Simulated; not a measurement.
# AlClFH3O2: two geometries relaxed, part 4 of 4

Are the two ends of the reaction (ligand exchange) separate minima, and which lies lower? Each is relaxed from a guess. Meant to form: Al1–O6, H8–Cl2; to break: Al1–Cl2, H8–O6. The start is a guess near the saddle point, from which both ends are pulled out.

RKS PBE0/6-31G*.

## (8) The output, continued: end point B relaxed

The log, continued:

```text
865 factors; integrals over basis functions are off by at most 4.2e-4 eV
mean field -25970.36432165 eV, -954.3932854755 hartree, gradient 2.0e-5 eV, S^2 0.000000; 0 other end points of the search recorded, 0 dependent functions left out
the calculation of the forces begins
reference -25970.36435695 eV, -954.3932867726 hartree; 29, 29 occupied and 60, 60 virtual orbitals, 865 factors
relax step  15: F+E_penalty+E_count = -25970.36432165 eV  Δ(F+E_penalty+E_count) = +8.733e-3 eV  max|allowed force component| = 1.058e0 eV/Å  Δτ_max = 0.1005 Å  (28 SCF iters, rejected (line search))
these checks for a lower state are left out or cut short: starts, cluster_reference, orbital_swaps, neighbouring_geometries, increment
865 factors; integrals over basis functions are off by at most 4.2e-4 eV
mean field -25970.37545231 eV, -954.3936945197 hartree, gradient 6.7e-6 eV, S^2 0.000000; 0 other end points of the search recorded, 0 dependent functions left out
the calculation of the forces begins
reference -25970.37548774 eV, -954.3936958215 hartree; 29, 29 occupied and 60, 60 virtual orbitals, 865 factors
relax step  16: F+E_penalty+E_count = -25970.37545231 eV  Δ(F+E_penalty+E_count) = -2.398e-3 eV  max|allowed force component| = 8.118e-1 eV/Å  Δτ_max = 0.0489 Å  (30 SCF iters, accepted)
these checks for a lower state are left out or cut short: starts, cluster_reference, orbital_swaps, neighbouring_geometries, increment
865 factors; integrals over basis functions are off by at most 4.4e-4 eV
mean field -25970.38630320 eV, -954.3940932825 hartree, gradient 9.4e-6 eV, S^2 0.000000; 0 other end points of the search recorded, 0 dependent functions left out
the calculation of the forces begins
reference -25970.38633853 eV, -954.3940945810 hartree; 29, 29 occupied and 60, 60 virtual orbitals, 865 factors
relax step  17: F+E_penalty+E_count = -25970.38630320 eV  Δ(F+E_penalty+E_count) = -1.085e-2 eV  max|allowed force component| = 2.059e-1 eV/Å  Δτ_max = 0.1000 Å  (28 SCF iters, accepted)
these checks for a lower state are left out or cut short: starts, cluster_reference, orbital_swaps, neighbouring_geometries, increment
865 factors; integrals over basis functions are off by at most 4.2e-4 eV
mean field evaluation 128: about -25970.3611 eV, gradient 2.1e0 eV
mean field -25970.39637753 eV, -954.3944635074 hartree, gradient 7.3e-6 eV, S^2 0.000000; 0 other end points of the search recorded, 0 dependent functions left out
the calculation of the forces begins
reference -25970.39641296 eV, -954.3944648094 hartree; 29, 29 occupied and 60, 60 virtual orbitals, 865 factors
relax step  18: F+E_penalty+E_count = -25970.39637753 eV  Δ(F+E_penalty+E_count) = -1.007e-2 eV  max|allowed force component| = 5.509e-2 eV/Å  Δτ_max = 0.0728 Å  (30 SCF iters, accepted)
these checks for a lower state are left out or cut short: starts, cluster_reference, orbital_swaps, neighbouring_geometries, increment
865 factors; integrals over basis functions are off by at most 4.2e-4 eV
mean field -25970.39705545 eV, -954.3944884204 hartree, gradient 2.4e-5 eV, S^2 0.000000; 0 other end points of the search recorded, 0 dependent functions left out
the calculation of the forces begins
reference -25970.39709086 eV, -954.3944897218 hartree; 29, 29 occupied and 60, 60 virtual orbitals, 865 factors
relax step  19: F+E_penalty+E_count = -25970.39705545 eV  Δ(F+E_penalty+E_count) = -6.779e-4 eV  max|allowed force component| = 3.000e-2 eV/Å  Δτ_max = 0.0104 Å  (23 SCF iters, accepted)
these checks for a lower state are left out or cut short: starts, cluster_reference, orbital_swaps, neighbouring_geometries, increment
865 factors; integrals over basis functions are off by at most 4.2e-4 eV
mean field -25970.39707058 eV, -954.3944889763 hartree, gradient 8.1e-6 eV, S^2 0.000000; 0 other end points of the search recorded, 0 dependent functions left out
the calculation of the forces begins
reference -25970.39710599 eV, -954.3944902776 hartree; 29, 29 occupied and 60, 60 virtual orbitals, 865 factors
relax step  20: F+E_penalty+E_count = -25970.39707058 eV  Δ(F+E_penalty+E_count) = -1.513e-5 eV  max|allowed force component| = 9.862e-2 eV/Å  Δτ_max = 0.0118 Å  (30 SCF iters, accepted)
these checks for a lower state are left out or cut short: starts, cluster_reference, orbital_swaps, neighbouring_geometries, increment
865 factors; integrals over basis functions are off by at most 4.2e-4 eV
mean field -25970.39744681 eV, -954.3945028025 hartree, gradient 2.4e-5 eV, S^2 0.000000; 0 other end points of the search recorded, 0 dependent functions left out
the calculation of the forces begins
reference -25970.39748221 eV, -954.3945041036 hartree; 29, 29 occupied and 60, 60 virtual orbitals, 865 factors
relax step  21: F+E_penalty+E_count = -25970.39744681 eV  Δ(F+E_penalty+E_count) = -3.762e-4 eV  max|allowed force component| = 3.298e-2 eV/Å  Δτ_max = 0.0081 Å  (23 SCF iters, accepted)
these checks for a lower state are left out or cut short: starts, cluster_reference, orbital_swaps, neighbouring_geometries, increment
865 factors; integrals over basis functions are off by at most 4.1e-4 eV
mean field evaluation 160: about -25970.3976 eV, gradient 8.1e-6 eV
mean field -25970.39763777 eV, -954.3945098201 hartree, gradient 8.1e-6 eV, S^2 0.000000; 0 other end points of the search recorded, 0 dependent functions left out
the calculation of the forces begins
reference -25970.39767317 eV, -954.3945111210 hartree; 29, 29 occupied and 60, 60 virtual orbitals, 865 factors
relax step  22: F+E_penalty+E_count = -25970.39763777 eV  Δ(F+E_penalty+E_count) = -1.910e-4 eV  max|allowed force component| = 3.013e-2 eV/Å  Δτ_max = 0.0155 Å  (29 SCF iters, accepted)
these checks for a lower state are left out or cut short: starts, cluster_reference, orbital_swaps, neighbouring_geometries, increment
865 factors; integrals over basis functions are off by at most 4.1e-4 eV
mean field -25970.39770380 eV, -954.3945122467 hartree, gradient 1.3e-5 eV, S^2 0.000000; 0 other end points of the search recorded, 0 dependent functions left out
the calculation of the forces begins
reference -25970.39773920 eV, -954.3945135478 hartree; 29, 29 occupied and 60, 60 virtual orbitals, 865 factors
relax step  23: F+E_penalty+E_count = -25970.39770380 eV  Δ(F+E_penalty+E_count) = -6.603e-5 eV  max|allowed force component| = 2.293e-2 eV/Å  Δτ_max = 0.0062 Å  (23 SCF iters, accepted)
865 factors; integrals over basis functions are off by at most 4.1e-4 eV
mean field -25970.39770380 eV, -954.3945122467 hartree, gradient 1.3e-5 eV, S^2 0.000000; 1 other end points of the search recorded, 0 dependent functions left out
the calculation of the forces begins
reference -25970.39773920 eV, -954.3945135478 hartree; 29, 29 occupied and 60, 60 virtual orbitals, 865 factors
Total energy: -25970.39773920 eV, -954.3945135478 hartree
Atom 0 at    -0.108669    -0.007339     0.358843 Å, force     0.001729    -0.001897     0.002237 eV/Å
Atom 1 at    -0.276842    -0.864774     2.299287 Å, force     0.000257    -0.003367     0.000817 eV/Å
Atom 2 at     1.442139     0.092340    -0.386139 Å, force     0.014978    -0.016418    -0.022925 eV/Å
Atom 3 at     1.744478    -0.533182    -1.049690 Å, force    -0.010766     0.014492     0.021566 eV/Å
Atom 4 at    -1.457186    -0.148309    -0.590148 Å, force    -0.005149    -0.000186    -0.002622 eV/Å
Atom 5 at     0.098411     1.867576     0.879921 Å, force     0.002017     0.006046    -0.004110 eV/Å
Atom 6 at     0.984486     2.049913     0.511902 Å, force    -0.004981     0.001415     0.005107 eV/Å
Atom 7 at     0.144285     1.973175     1.844124 Å, force     0.001915    -0.000086    -0.000072 eV/Å
Dipole moment:     0.562936     0.668199     0.008522 e Å
```

Wall time 2.7 min (2 threads of AMD EPYC, shared host); peak memory 0.2 GiB.

Step by step:

```
step  energy from step 1 (eV)  largest force component (eV/Å)
   1                   0.0000                          1.0277
   2                  -0.0958                          0.2901
   3                  -0.1298                          0.4809
   4                  -0.1820                          0.4344
   5                  -0.2198                          0.5365
   6                  -0.2422                          0.3787
   7                  -0.2751                          0.9051
   8                  -0.4280                          1.8357
   9                  -0.6585                          4.3657
  10                  -1.0858                          1.6163
  11                  -1.3642                          0.8845
  12                  -1.4496                          0.9920
  13                  -1.5175                          0.7431
  14                  -1.5341                          0.4688
 15x                  -1.5253                          1.0584
  16                  -1.5365                          0.8118
  17                  -1.5473                          0.2059
  18                  -1.5574                          0.0551
  19                  -1.5581                          0.0300
  20                  -1.5581                          0.0986
  21                  -1.5585                          0.0330
  22                  -1.5587                          0.0301
  23                  -1.5587                          0.0229
```

Step 1 is the start. 1 step was tried and not accepted (marked x).

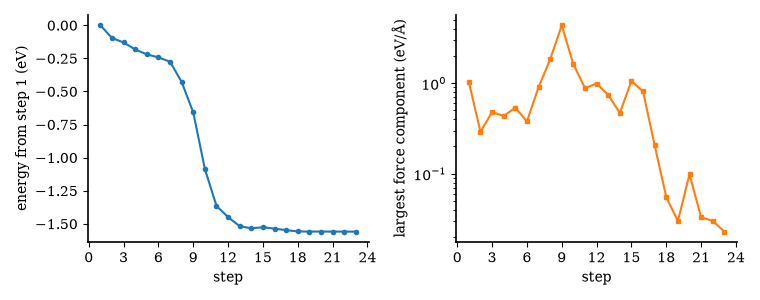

How energy and force went from step to step.

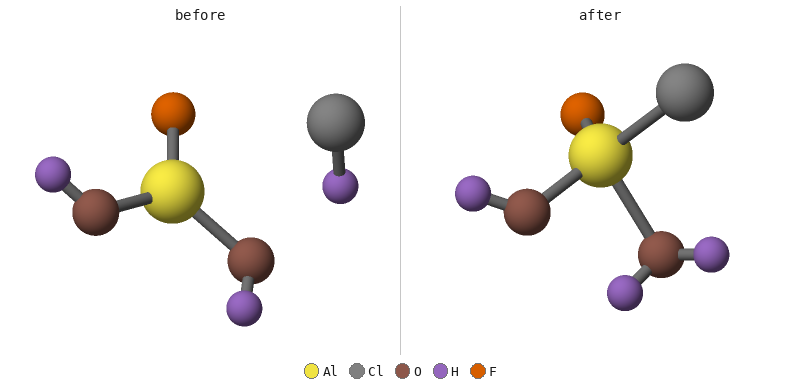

Before and after, at one scale.

After: Bond lengths: Al1–Cl2 2.128 Å, Al1–O3 1.723 Å, O3–H4 0.961 Å, Al1–F5 1.655 Å, Al1–O6 1.957 Å, O6–H7 0.977 Å, O6–H8 0.971 Å. Angles: Cl2–Al1–O3 119.2°, Cl2–Al1–F5 115.1°, Cl2–Al1–O6 98.7°, O3–Al1–F5 119.4°, O3–Al1–O6 88.0°, F5–Al1–O6 108.7°, Al1–O3–H4 123.0°, Al1–O6–H7 100.1°, Al1–O6–H8 111.9°, H7–O6–H8 108.1°.

Pairs that crossed the distance rule for bonds on the way: came closer Al1–Cl2, O6–H8; moved apart Cl2–H8.

## (9) What came out

The summary covers parts 1 to 4.

| quantity | value |
| --- | --- |
| end A | 21 moves, 1.018 eV lower |
| end B | 21 moves, 1.559 eV lower |
| largest difference between the ends | 0.05 Å |
| end B relative to end A | -0.000 eV |

**Reading.** Both starts fell into the same minimum (no atom differs by more than 0.05 Å), so from this start no second minimum was found and no band was run; another arrangement could still be one.
